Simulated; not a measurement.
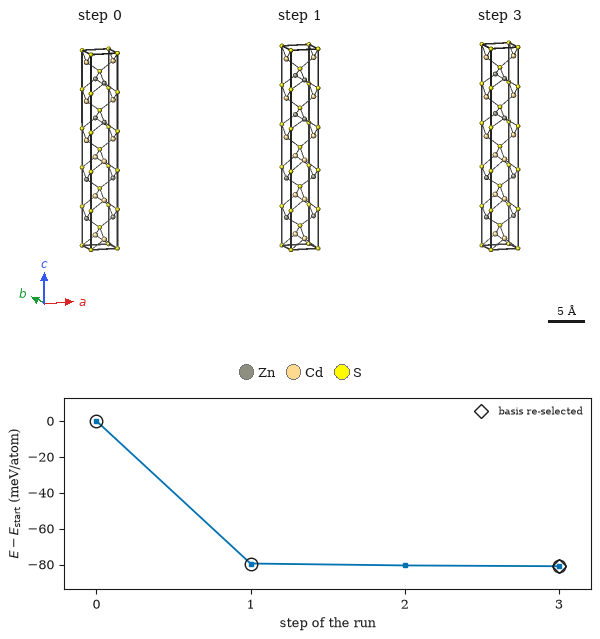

Frames of a relaxation of crystalline Zn2Cd3S5 (a generated structure, set up in I-4m2) (coarse preliminary run), marked on the history of the run. Style: ball-and-stick. Shown: the conventional cell (2 times the calculation's cell), slightly off an axis. Lengths and directions refer to the drawn axes.

All numbers below come from DFT PBE, scalar-relativistic, plane waves, PAW. Settings: plane-wave cutoff 420 eV; k-point mesh 6 × 6 × 6; occupations gaussian; smearing width 0.1 eV; no spin polarisation; cell and atoms relaxed; force threshold 0.04 eV/Å; at most 70 steps.

> What happens along the run?

The energy falls by 81.0 meV per atom in 2 accepted moves (3 points after the start). Largest force component: 1.6 eV/Å at the start, 0.016 eV/Å at the end. The pressure goes from 6.10 to 0.00 GPa. At 1 point the geometry stayed and the basis and grid were re-selected for the new cell (energy shift of 0.4 meV per atom at most each time). The largest moves relative to the cell, 0.22 Å, are those of S atoms. By element the largest moves are S 0.22 Å, Cd 0.11 Å, Zn 0.05 Å. The volume changes by +7.3 %, with a = b 3.959 → 4.040 Å (+2.0 %), c 27.993 → 28.845 Å (+3.0 %). Among the contacts that change: Cd–S 2.424 → 2.548 Å, S–Zn 2.424 → 2.387 Å. Among the angles between lasting bonds that change: Zn–S–Zn 109.5° → 115.6°, S–Zn–S 109.5° → 115.6°, S–Cd–S 109.5° → 104.9°. The space group stays I-4m2 (No. 119). Cost: 2.7 min on 4 threads of Intel(R) Xeon(R) Processor @ 2.50GHz (Skylake/Cascade Lake) (shared host), peak memory 0.9 GiB. From step 0 to 1: S atoms move most (0.20 Å), volume +7.0 %, energy −79.4 meV per atom. From step 1 to 3: S atoms move most (0.02 Å), volume +0.3 %, energy −1.5 meV per atom.

```json
{"step": "0", "E − E(0), meV/atom": "0.00", "largest force component, eV/Å": "1.6347", "pressure, GPa": "6.10", "volume, Å³/atom": "21.936", "note": ""}
{"step": "1", "E − E(0), meV/atom": "-79.44", "largest force component, eV/Å": "0.1899", "pressure, GPa": "0.23", "volume, Å³/atom": "23.469", "note": ""}
{"step": "2", "E − E(0), meV/atom": "-80.51", "largest force component, eV/Å": "0.0156", "pressure, GPa": "0.01", "volume, Å³/atom": "23.536", "note": ""}
{"step": "3", "E − E(0), meV/atom": "-80.95", "largest force component, eV/Å": "0.0160", "pressure, GPa": "0.00", "volume, Å³/atom": "23.536", "note": "same geometry, new basis"}
```
